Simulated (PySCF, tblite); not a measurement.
# SiAsH₅: metal-cation adducts, NMR shifts, part 2 of 4

tblite 0.8.0 and PySCF 2.14.0. Atoms count from 0. Earlier steps stand in the parts before.

## Step 10: Harmonic vibrations (AgAsH5Si+): PBE0-D3(BJ)/def2-SVP

Job settings and geometry (Å):

```
{"job": {"xc": "PBE0", "basis": "def2-SVP", "d3": "d3bj", "grid": 2, "kind": "hessian"}, "charge": 1, "multiplicity": 1}
Si    -0.921762     0.129259    -0.139288
As     1.430900    -0.025646    -0.498579
H     -1.488607    -0.886468    -1.062195
H     -1.251138     1.524392    -0.526025
H     -1.141127    -0.169037     1.297782
H      1.830021    -1.374976     0.036314
H      2.058652     0.866176     0.538899
Ag     2.420741     0.367596    -2.752023
```

Output:

```text
coarse grid: 34312 points
cycle   1  E = -2671.6999059994  dE = -1.040e+01  |g| = 2.199e+00  |ddm| = 5.697e+00
cycle   2  E = -2627.7363109778  dE =  4.396e+01  |g| = 7.416e+00  |ddm| = 1.468e+01
cycle   3  E = -2674.2392295812  dE = -4.650e+01  |g| = 4.728e-01  |ddm| = 1.336e+01
cycle   4  E = -2674.3155034565  dE = -7.627e-02  |g| = 2.017e-01  |ddm| = 7.928e-01
cycle   5  E = -2674.3297306497  dE = -1.423e-02  |g| = 7.506e-02  |ddm| = 3.254e-01
cycle   6  E = -2674.3319170205  dE = -2.186e-03  |g| = 2.733e-02  |ddm| = 1.253e-01
cycle   7  E = -2674.3320451509  dE = -1.281e-04  |g| = 6.282e-03  |ddm| = 3.511e-02
cycle   8  E = -2674.3320548078  dE = -9.657e-06  |g| = 2.120e-03  |ddm| = 9.075e-03
final grid: 66304 points
cycle   9  E = -2674.3320672768  dE = -2.974e-07  |g| = 2.174e-03  |ddm| = 5.126e-03
cycle  10  E = -2674.3320672448  dE =  3.196e-08  |g| = 2.338e-03  |ddm| = 4.700e-03
cycle  11  E = -2674.3320682532  dE = -1.008e-06  |g| = 1.250e-04  |ddm| = 2.317e-03
cycle  12  E = -2674.3320682564  dE = -3.261e-09  |g| = 1.764e-05  |ddm| = 1.299e-04
cycle  13  E = -2674.3320682565  dE = -9.368e-11  |g| = 4.245e-06  |ddm| = 2.360e-05
converged SCF energy = -2674.3320682565

mode    cm-1
  1      64.2
  2      89.6
  3     194.3
  4     266.5
  5     354.4
  6     498.8
  7     502.5
  8     664.2
  9     720.9
 10     848.9
 11     912.7
 12     914.5
 13     969.9
 14    2267.9
 15    2299.3
 16    2303.0
 17    2314.5
 18    2330.2
ZPE 110.751  H(298)-E 130.749  G(298)-E 25.219 kJ/mol  S 353.95 J/(mol K)
```

It took 2 min on 1 thread of Arm Neoverse V1, shared host; peak memory 1.6 GiB.

Zero-point energy 110.75 kJ/mol (xTB gave 99.82).

## Step 11: Single point (AgAsH5Si+): wB97X-D3(BJ)/def2-TZVP

Geometry: PBE0-D3(BJ)/def2-SVP.

The job, as its differences from that of step 10:

```diff
@@ -1,2 +1,2 @@
-{"job": {"xc": "PBE0", "basis": "def2-SVP", "d3": "d3bj", "grid": 2, "kind": "hessian"}, "charge": 1, "multiplicity": 1}
+{"job": {"kind": "sp", "xc": "wB97X", "basis": "def2-TZVP", "d3": "d3bj", "grid": 2}, "charge": 1, "multiplicity": 1}
 Si    -0.921762     0.129259    -0.139288
```

Output:

```text
coarse grid: 34312 points
cycle   1  E = -2673.3970171907  dE = -9.809e+00  |g| = 3.132e+00  |ddm| = 6.130e+00
cycle   2  E = -2638.4086285191  dE =  3.499e+01  |g| = 7.020e+00  |ddm| = 1.358e+01
cycle   3  E = -2672.1159164947  dE = -3.371e+01  |g| = 2.645e+00  |ddm| = 1.384e+01
cycle   4  E = -2674.7739294113  dE = -2.658e+00  |g| = 1.321e+00  |ddm| = 3.383e+00
cycle   5  E = -2675.1598679543  dE = -3.859e-01  |g| = 2.087e-01  |ddm| = 2.042e+00
cycle   6  E = -2675.1762701882  dE = -1.640e-02  |g| = 9.823e-02  |ddm| = 3.121e-01
cycle   7  E = -2675.1789598908  dE = -2.690e-03  |g| = 4.613e-02  |ddm| = 1.223e-01
cycle   8  E = -2675.1796784378  dE = -7.185e-04  |g| = 1.239e-02  |ddm| = 7.295e-02
cycle   9  E = -2675.1798114357  dE = -1.330e-04  |g| = 4.858e-03  |ddm| = 3.516e-02
cycle  10  E = -2675.1798295329  dE = -1.810e-05  |g| = 1.389e-03  |ddm| = 1.341e-02
cycle  11  E = -2675.1798311134  dE = -1.581e-06  |g| = 5.023e-04  |ddm| = 3.516e-03
final grid: 66304 points
cycle  12  E = -2675.1798724937  dE = -3.034e-07  |g| = 2.720e-04  |ddm| = 1.228e-03
cycle  13  E = -2675.1798725659  dE = -7.215e-08  |g| = 1.487e-04  |ddm| = 6.368e-04
cycle  14  E = -2675.1798725845  dE = -1.861e-08  |g| = 7.769e-05  |ddm| = 2.669e-04
cycle  15  E = -2675.1798725953  dE = -1.087e-08  |g| = 1.124e-05  |ddm| = 4.087e-04
cycle  16  E = -2675.1798725954  dE = -1.032e-10  |g| = 7.003e-06  |ddm| = 3.279e-05
converged SCF energy = -2675.1798725954
```

Run time: 8.8 s. Hardware: 1 thread of Arm Neoverse V1, shared host; peak memory 0.65 GiB.

## Step 12: Optimising the geometry with GFN2-xTB

This step treats AsH₅KSi+, `[SiH3][AsH2].[K+]`.

Job settings and geometry (Å):

```
{"job": {"kind": "relax", "xc": "GFN2-xTB", "basis": "xTB"}, "charge": 1, "multiplicity": 1}
Si    -0.839000     0.096900    -0.064800
As     1.417000     0.011700    -0.719300
H     -1.597400    -0.893700    -0.878900
H     -1.365900     1.489100    -0.384900
H     -1.086400    -0.194400     1.398900
H      1.623300    -1.317000     0.034700
H      1.860100     0.826600     0.506200
K      3.253700     0.502100    -3.501700
```

Output:

```text
step      E/eV     max force
  0    -176.75768    1.054
  1    -176.80298    0.710
  2    -176.84949    0.525
  3    -176.85488    0.414
  4    -176.86891    0.249
  5    -176.87243    0.223
  6    -176.87617    0.186
  7    -176.87831    0.160
  8    -176.88039    0.124
  9    -176.88166    0.119
 10    -176.88292    0.113
 11    -176.88480    0.158
 12    -176.88814    0.264
 13    -176.89251    0.313
 14    -176.89605    0.208
 15    -176.89749    0.063
 16    -176.89768    0.042
 17    -176.89784    0.041
 18    -176.89811    0.063
 19    -176.89848    0.071
 20    -176.89891    0.075
 21    -176.89926    0.062
 22    -176.89950    0.043
 23    -176.89975    0.049
 24    -176.90014    0.066
 25    -176.90084    0.085
 26    -176.90194    0.112
 27    -176.90314    0.107
 28    -176.90393    0.063
 29    -176.90443    0.071
 30    -176.90495    0.085
 31    -176.90576    0.121
 32    -176.90679    0.132
 33    -176.90754    0.085
 34    -176.90782    0.035
 35    -176.90791    0.031
 36    -176.90799    0.033
 37    -176.90816    0.046
 38    -176.90841    0.058
 39    -176.90866    0.045
 40    -176.90878    0.020
 41    -176.90880    0.012
 42    -176.90881    0.011
 43    -176.90883    0.012
 44    -176.90885    0.017
 45    -176.90888    0.017
 46    -176.90890    0.009
```

Along the way: (not every step is listed)

```csv
step,energy from step 0 (eV),largest force (eV/Å)
0,0.0000,1.0541
1,-0.0453,0.7100
2,-0.0918,0.5251
3,-0.0972,0.4145
4,-0.1112,0.2493
5,-0.1148,0.2227
6,-0.1185,0.1857
7,-0.1206,0.1605
8,-0.1227,0.1240
11,-0.1271,0.1576
14,-0.1384,0.2075
17,-0.1402,0.0414
20,-0.1412,0.0749
23,-0.1421,0.0489
26,-0.1443,0.1125
29,-0.1467,0.0712
32,-0.1491,0.1318
35,-0.1502,0.0313
38,-0.1507,0.0576
41,-0.1511,0.0124
42,-0.1511,0.0112
43,-0.1512,0.0117
44,-0.1512,0.0166
45,-0.1512,0.0167
46,-0.1512,0.0092
```

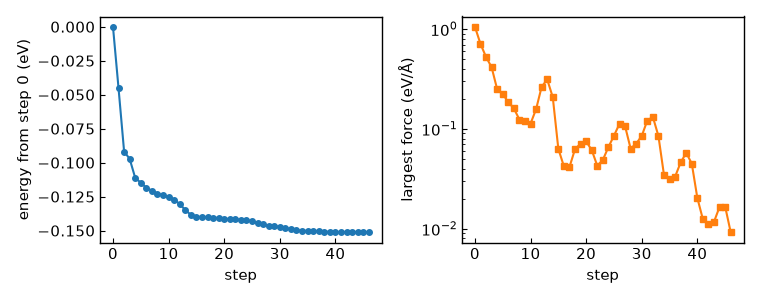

Energy and force, step by step.

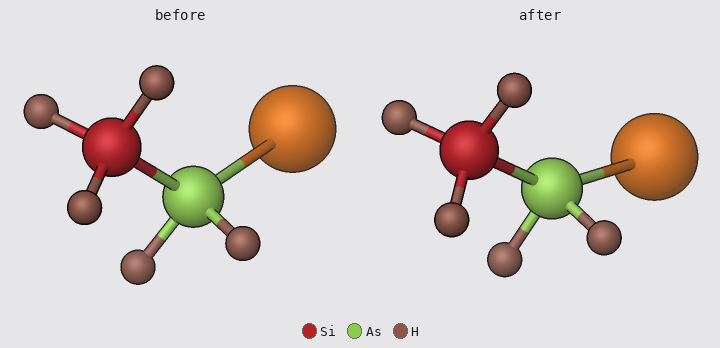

The geometry before (left) and after (right).

Distances of close pairs at the start and the end, largest changes first:

```csv
bond,before (Å),after (Å),change (Å)
As1–K7,3.370,3.202,-0.168
Si0–H3,1.523,1.470,-0.052
As1–H5,1.542,1.494,-0.048
Si0–H4,1.513,1.469,-0.044
As1–H6,1.537,1.494,-0.043
Si0–H2,1.490,1.471,-0.019
Si0–As1,2.351,2.356,+0.005
```

The next job starts from the end point, and lists it.

## Step 13: Vibrational analysis with GFN2-xTB

Job settings and geometry (Å):

```
{"job": {"kind": "ir", "xc": "GFN2-xTB", "basis": "xTB"}, "charge": 1, "multiplicity": 1}
Si    -0.940285     0.101833    -0.014788
As     1.259169     0.075486    -0.858521
H     -1.650338    -0.912927    -0.808486
H     -1.421321     1.465562    -0.280933
H     -0.892979    -0.217942     1.417847
H      1.622739    -1.208107    -0.186592
H      1.834847     0.835750     0.291889
K      3.453572     0.381742    -3.170070
```

Output:

```text
mode    cm-1     km/mol
  1      42.5      4.54
  2      64.2      3.57
  3      94.1      6.08
  4     138.1      0.83
  5     341.9     13.80
  6     445.0     34.94
  7     452.1     37.44
  8     638.4    231.34
  9     676.0      4.21
 10     725.1    124.53
 11     738.4    127.99
 12     740.0    501.42
 13    1005.5    174.32
 14    1953.6    648.02
 15    1959.1    421.12
 16    2193.2     70.85
 17    2211.0    309.57
 18    2224.4    249.07
ZPE 99.544  H(298)-E 121.450  G(298)-E 14.401 kJ/mol  S 359.04 J/(mol K)
```

Which atoms move in the most intense modes:

```csv
cm⁻¹,km/mol,atoms
638,231.3,"H6 42 %, H5 42 %, H4 10 %"
738,128.0,"H4 56 %, H2 21 %, H3 19 %"
740,501.4,"H3 34 %, H2 30 %, H4 24 %"
1006,174.3,"H6 49 %, H5 49 %"
1954,648.0,"H6 81 %, H5 18 %"
1959,421.1,"H5 81 %, H6 18 %"
2211,309.6,"H3 59 %, H2 36 %"
2224,249.1,H4 84 %
```

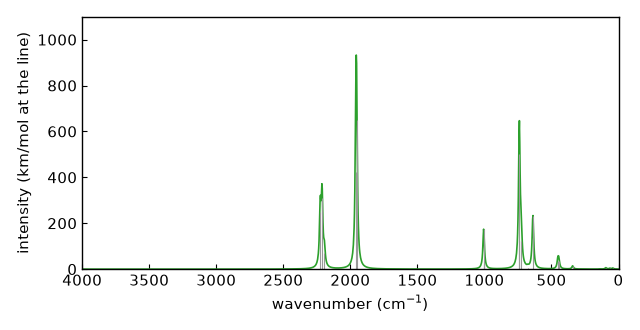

The infrared spectrum from these modes, unscaled. Lines are broadened to a width of 14 cm⁻¹ (Lorentzian).

## Step 14: Relaxing the molecule at PBE0-D3(BJ)/def2-SVP

This step treats AsH₅KSi+, `[SiH3][AsH2].[K+]`.

The job, as its differences from that of step 13:

```diff
@@ -1,2 +1,2 @@
-{"job": {"kind": "ir", "xc": "GFN2-xTB", "basis": "xTB"}, "charge": 1, "multiplicity": 1}
+{"job": {"xc": "PBE0", "basis": "def2-SVP", "d3": "d3bj", "grid": 1, "kind": "geom"}, "charge": 1, "multiplicity": 1}
 Si    -0.940285     0.101833    -0.014788
```

Output:

```text
step   0  E = -3127.12008345  max force = 0.011380
step   1  E = -3127.12273471  max force = 0.004632
step   2  E = -3127.12362004  max force = 0.002405
step   3  E = -3127.12297728  max force = 0.004086
step   4  E = -3127.12373560  max force = 0.002579
step   5  E = -3127.12357135  max force = 0.002625
step   6  E = -3127.12375058  max force = 0.001605
step   7  E = -3127.12378220  max force = 0.000448
step   8  E = -3127.12377893  max force = 0.000361
step   9  E = -3127.12377563  max force = 0.000362
step  10  E = -3127.12377320  max force = 0.000330
step  11  E = -3127.12377173  max force = 0.000316
optimisation converged
```

Run time: 42 s. Hardware: 1 thread of Arm Neoverse V1, shared host.

The steps of the relaxation: (the energy doesn't fall at every step)

```csv
step,energy from step 0 (eV),largest force component (eV/Å)
0,0.0000,0.5852
1,-0.0721,0.2382
2,-0.0962,0.1237
3,-0.0787,0.2101
4,-0.0994,0.1326
5,-0.0949,0.1350
6,-0.0998,0.0825
7,-0.1006,0.0230
8,-0.1006,0.0186
9,-0.1005,0.0186
10,-0.1004,0.0170
11,-0.1004,0.0162
```

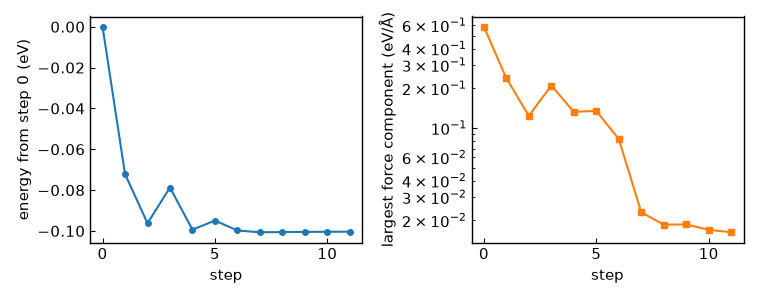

Energy and largest force along the relaxation.

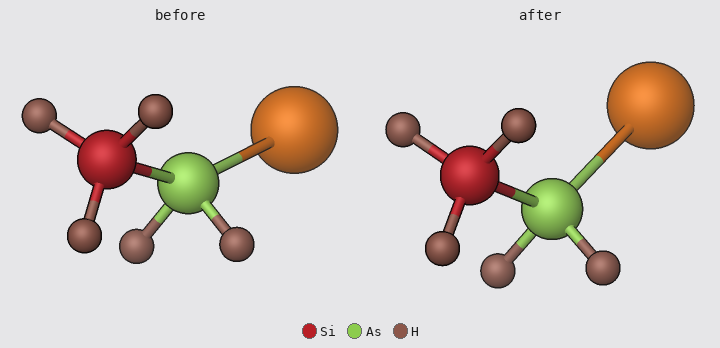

The geometry before (left) and after (right).

Distances of close pairs at the start and the end, largest changes first:

```csv
bond,before (Å),after (Å),change (Å)
As1–K7,3.202,3.371,+0.169
Si0–As1,2.356,2.379,+0.023
As1–H5,1.494,1.517,+0.023
As1–H6,1.494,1.517,+0.023
Si0–H3,1.470,1.489,+0.018
Si0–H4,1.469,1.487,+0.018
Si0–H2,1.471,1.489,+0.018
```

The next job starts from the end point, and lists it.

```csv
at the end point,value
point group (found at 0.08 Å tolerance),Cs
"rotational constants (GHz, main isotopes)","9.634, 0.954, 0.885"
```

## Step 15: Harmonic vibrations (AsH₅KSi+): PBE0-D3(BJ)/def2-SVP

Job settings and geometry (Å):

```
{"job": {"xc": "PBE0", "basis": "def2-SVP", "d3": "d3bj", "grid": 2, "kind": "hessian"}, "charge": 1, "multiplicity": 1}
Si    -0.880286     0.079970    -0.003424
As     1.395869     0.037310    -0.694540
H     -1.581650    -0.931346    -0.841069
H     -1.372923     1.453842    -0.297305
H     -0.967475    -0.242117     1.445660
H      1.742085    -1.294069    -0.055391
H      1.937760     0.869659     0.452038
K      2.995984     0.546999    -3.616994
```

Output:

```text
coarse grid: 33344 points
cycle   1  E = -3127.1179467032  dE = -7.823e-01  |g| = 1.768e-01  |ddm| = 2.514e+00
cycle   2  E = -3127.1224574737  dE = -4.511e-03  |g| = 1.054e-01  |ddm| = 2.636e-01
cycle   3  E = -3127.1237283033  dE = -1.271e-03  |g| = 1.459e-02  |ddm| = 7.946e-02
cycle   4  E = -3127.1237671928  dE = -3.889e-05  |g| = 3.660e-03  |ddm| = 2.037e-02
cycle   5  E = -3127.1237714668  dE = -4.274e-06  |g| = 7.914e-04  |ddm| = 6.905e-03
final grid: 64544 points
cycle   6  E = -3127.1236398936  dE = -1.586e-07  |g| = 7.748e-04  |ddm| = 2.669e-03
cycle   7  E = -3127.1236398968  dE = -3.218e-09  |g| = 8.914e-04  |ddm| = 2.244e-03
cycle   8  E = -3127.1236400900  dE = -1.932e-07  |g| = 7.073e-05  |ddm| = 1.076e-03
cycle   9  E = -3127.1236400914  dE = -1.325e-09  |g| = 3.664e-06  |ddm| = 7.956e-05
cycle  10  E = -3127.1236400914  dE = -1.319e-11  |g| = 1.899e-06  |ddm| = 9.036e-06
converged SCF energy = -3127.1236400914

mode    cm-1
  1      37.6
  2      77.9
  3     102.6
  4     177.1
  5     358.2
  6     460.9
  7     477.5
  8     674.7
  9     730.2
 10     866.8
 11     924.2
 12     926.3
 13     981.5
 14    2251.9
 15    2256.4
 16    2265.8
 17    2276.9
 18    2282.1
ZPE 108.434  H(298)-E 129.477  G(298)-E 22.979 kJ/mol  S 357.20 J/(mol K)
```

Wall time 91 s (1 thread of Arm Neoverse V1, shared host); peak memory 1.4 GiB.

Zero-point energy 108.43 kJ/mol (xTB gave 99.54).

## Step 16: Single point (AsH₅KSi+): wB97X-D3(BJ)/def2-TZVP

Geometry: PBE0-D3(BJ)/def2-SVP.

The job, as its differences from that of step 15:

```diff
@@ -1,2 +1,2 @@
-{"job": {"xc": "PBE0", "basis": "def2-SVP", "d3": "d3bj", "grid": 2, "kind": "hessian"}, "charge": 1, "multiplicity": 1}
+{"job": {"kind": "sp", "xc": "wB97X", "basis": "def2-TZVP", "d3": "d3bj", "grid": 2}, "charge": 1, "multiplicity": 1}
 Si    -0.880286     0.079970    -0.003424
```

Output:

```text
coarse grid: 33344 points
cycle   1  E = -3128.1006907773  dE = -8.495e-01  |g| = 3.993e-01  |ddm| = 2.041e+00
cycle   2  E = -3128.1181262920  dE = -1.744e-02  |g| = 3.131e-01  |ddm| = 3.781e-01
cycle   3  E = -3128.1253393245  dE = -7.213e-03  |g| = 3.088e-02  |ddm| = 1.423e-01
cycle   4  E = -3128.1257231559  dE = -3.838e-04  |g| = 1.185e-02  |ddm| = 5.217e-02
cycle   5  E = -3128.1257676841  dE = -4.453e-05  |g| = 1.868e-03  |ddm| = 1.503e-02
cycle   6  E = -3128.1257703072  dE = -2.623e-06  |g| = 4.596e-04  |ddm| = 4.572e-03
final grid: 64544 points
cycle   7  E = -3128.1256509683  dE = -3.533e-07  |g| = 2.316e-04  |ddm| = 1.715e-03
cycle   8  E = -3128.1256509995  dE = -3.117e-08  |g| = 1.192e-04  |ddm| = 4.621e-04
cycle   9  E = -3128.1256510039  dE = -4.391e-09  |g| = 5.590e-05  |ddm| = 1.409e-04
converged SCF energy = -3128.1256510039
```

Run time: 5.1 s. Hardware: 1 thread of Arm Neoverse V1, shared host; peak memory 0.62 GiB.

## Step 17: Relaxing the molecule with GFN2-xTB

This step treats AsH5NaSi+, `[SiH3][AsH2].[Na+]`.

Job settings and geometry (Å):

```
{"job": {"kind": "relax", "xc": "GFN2-xTB", "basis": "xTB"}, "charge": 1, "multiplicity": 1}
Si    -0.839000     0.096900    -0.064800
As     1.417000     0.011700    -0.719300
H     -1.597400    -0.893700    -0.878900
H     -1.365900     1.489100    -0.384900
H     -1.086400    -0.194400     1.398900
H      1.623300    -1.317000     0.034700
H      1.860100     0.826600     0.506200
Na     3.045200     0.445800    -3.178700
```

Output:

```text
step      E/eV     max force
  0    -176.78881    1.102
  1    -176.83411    0.745
  2    -176.88183    0.533
  3    -176.88779    0.431
  4    -176.90627    0.293
  5    -176.91033    0.240
  6    -176.91548    0.217
  7    -176.91804    0.177
  8    -176.92111    0.154
  9    -176.92315    0.151
 10    -176.92557    0.140
 11    -176.92880    0.217
 12    -176.93333    0.300
 13    -176.93763    0.255
 14    -176.93988    0.095
 15    -176.94027    0.054
 16    -176.94045    0.052
 17    -176.94079    0.073
 18    -176.94135    0.104
 19    -176.94225    0.122
 20    -176.94334    0.129
 21    -176.94440    0.113
 22    -176.94531    0.087
 23    -176.94636    0.114
 24    -176.94809    0.145
 25    -176.95069    0.158
 26    -176.95344    0.161
 27    -176.95512    0.100
 28    -176.95578    0.054
 29    -176.95601    0.040
 30    -176.95626    0.051
 31    -176.95661    0.075
 32    -176.95694    0.069
 33    -176.95708    0.033
 34    -176.95711    0.008
```

The steps of the relaxation: (not every step is listed)

```csv
step,energy from step 0 (eV),largest force (eV/Å)
0,0.0000,1.1024
1,-0.0453,0.7455
2,-0.0930,0.5326
3,-0.0990,0.4307
4,-0.1175,0.2933
5,-0.1215,0.2396
6,-0.1267,0.2171
7,-0.1292,0.1766
8,-0.1323,0.1542
10,-0.1368,0.1397
12,-0.1445,0.2999
14,-0.1511,0.0954
16,-0.1516,0.0525
18,-0.1525,0.1043
20,-0.1545,0.1285
22,-0.1565,0.0870
24,-0.1593,0.1450
26,-0.1646,0.1605
28,-0.1670,0.0541
29,-0.1672,0.0402
30,-0.1674,0.0514
31,-0.1678,0.0752
32,-0.1681,0.0695
33,-0.1683,0.0327
34,-0.1683,0.0085
```

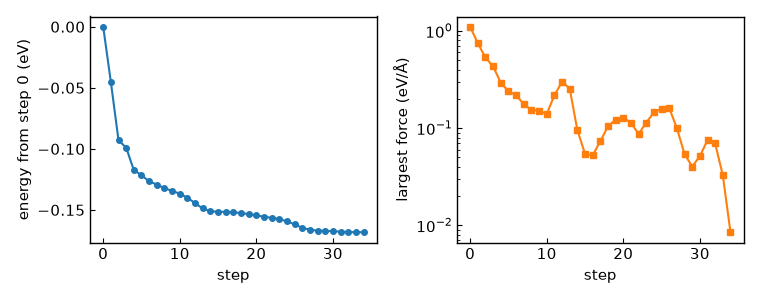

Energy and largest force along the relaxation.

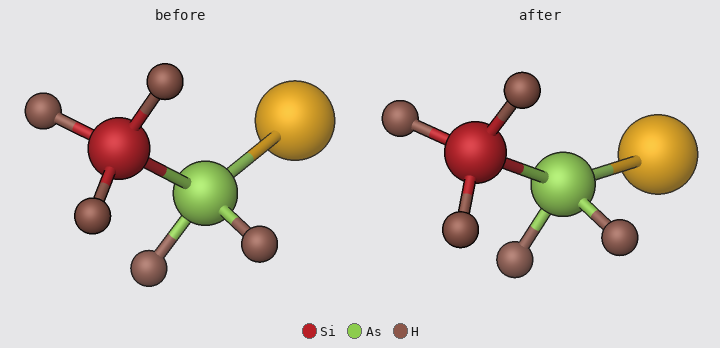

The geometry before (left) and after (right).

Close pairs (by a distance rule), those that changed most:

```csv
bond,before (Å),after (Å),change (Å)
As1–Na7,2.981,2.814,-0.167
Si0–H3,1.523,1.471,-0.051
As1–H5,1.542,1.495,-0.047
Si0–H4,1.513,1.469,-0.043
As1–H6,1.537,1.495,-0.042
Si0–H2,1.490,1.471,-0.018
Si0–As1,2.351,2.361,+0.010
```

The final coordinates are the input of the step that follows.

## Step 18: Vibrational analysis with GFN2-xTB

Job settings and geometry (Å):

```
{"job": {"kind": "ir", "xc": "GFN2-xTB", "basis": "xTB"}, "charge": 1, "multiplicity": 1}
Si    -0.950081     0.102821    -0.016190
As     1.249697     0.081455    -0.872875
H     -1.659175    -0.916347    -0.805607
H     -1.425365     1.469285    -0.283755
H     -0.873012    -0.219156     1.415321
H      1.609636    -1.203695    -0.199019
H      1.823105     0.839634     0.281483
Na     3.282103     0.311095    -2.806072
```

Output:

```text
mode    cm-1     km/mol
  1      48.4     10.01
  2      64.5      7.78
  3     136.8      1.33
  4     140.9     11.81
  5     338.9     15.10
  6     447.8     35.00
  7     453.1     37.74
  8     637.7    236.21
  9     676.8      4.30
 10     719.1    122.73
 11     731.6    124.83
 12     737.8    472.72
 13    1004.8    176.18
 14    1941.7    682.39
 15    1946.4    418.80
 16    2188.8     64.26
 17    2207.8    301.74
 18    2221.5    240.59
ZPE 99.557  H(298)-E 121.221  G(298)-E 16.645 kJ/mol  S 350.75 J/(mol K)
```

Which atoms move in the most intense modes:

```csv
cm⁻¹,km/mol,atoms
638,236.2,"H6 43 %, H5 41 %, H4 11 %"
732,124.8,"H4 57 %, H2 23 %, H3 17 %"
738,472.7,"H3 33 %, H2 31 %, H4 24 %"
1005,176.2,"H5 49 %, H6 49 %"
1942,682.4,"H6 73 %, H5 26 %"
1946,418.8,"H5 73 %, H6 26 %"
2208,301.7,"H2 48 %, H3 47 %"
2222,240.6,H4 83 %
```

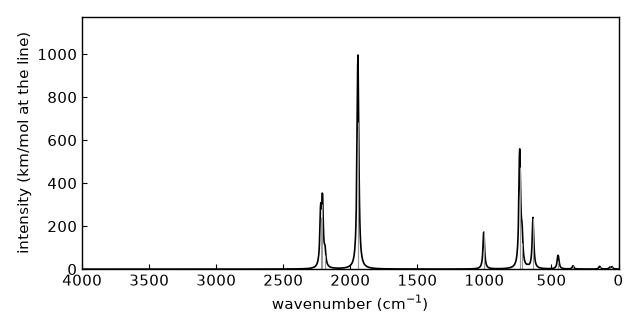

The infrared spectrum from these modes, unscaled. Lines are broadened to a width of 14 cm⁻¹ (Lorentzian).

(Continued in part 3 of 4.)
